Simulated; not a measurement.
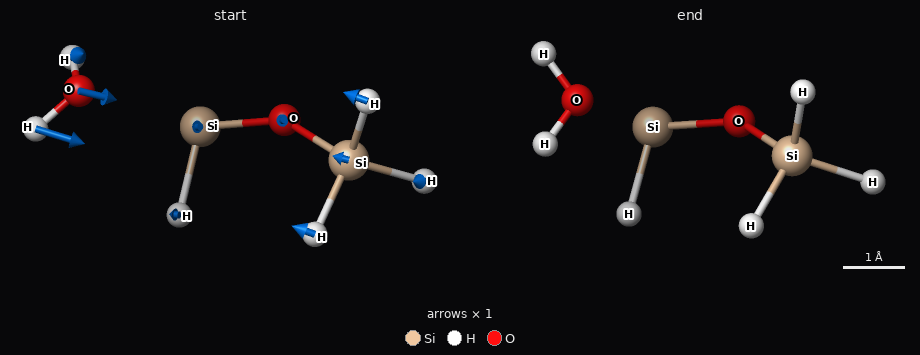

The structure of Si2H6O2 before (left) and after (right) a relaxation, at one scale. The blue arrows give the displacements, at their true length.

A ball-and-stick model, seen from a free direction.

The run was meant to prepare an end point of a later path (reaction) calculation, from a guessed geometry; whether the relaxed structure still is that end point isn't judged here.

Computed with RHF/6-31G*. Set-up: no spin polarisation; force threshold 0.03 eV/Å; at most 50 steps.

What changed between the two?

The largest move after the best rigid fit is that of an H atom, 0.86 Å. Largest moves by element: H 0.86 Å, O 0.71 Å, Si 0.29 Å. Some distances before and after: O–Si 2.870 → 2.289 Å, H–O 0.971 → 0.950 Å, O–Si 1.641 → 1.660 Å, O–Si 1.642 → 1.631 Å. Bond angles that change, for instance: Si–O–Si 149.6° → 146.3°, H–O–H 105.7° → 107.9°. Over 15 accepted moves (16 points after the start) the energy falls by 5.73 kcal/mol. Largest force component: 1.2 eV/Å at the start, 0.018 eV/Å at the end. The line search rejected the trial step at point 1 of the run, counted from 0. The run took 33 s on 1 thread of Arm Neoverse V1 (shared host), peak memory 0.14 GiB.

Limits of the set-up: the start holds two separate molecules, 2.7 Å apart at their closest, whose relative position is a soft coordinate and is computed without a dispersion correction; Hartree-Fock leaves out electron correlation.
